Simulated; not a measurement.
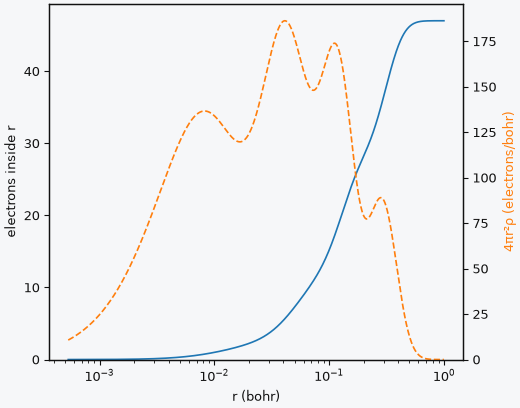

The Pu⁴⁷⁺ ion in the configuration [Kr] 4d10 4f1. All numbers are computed, not measured: scalar-relativistic Kohn-Sham, PBE, spin-unpolarised, spherical densities, finite nucleus (the in-house radial solver).

The plot shows the number of electrons inside radius r (solid) and the radial density 4πr²ρ (dashed).

Question: What does the plot show?

Answer: The count levels off at 47 electrons. Half of them lie within 0.152 bohr, 90 % within 0.377 bohr and 99 % within 0.534 bohr. The radial density has minima at 0.0167, 0.0732 and 0.212 bohr, where the count stands at 1.8, 10.9 and 29.2; these part the shells that the density resolves.

The run behind this took 0.08 s on one thread (processor not recorded).
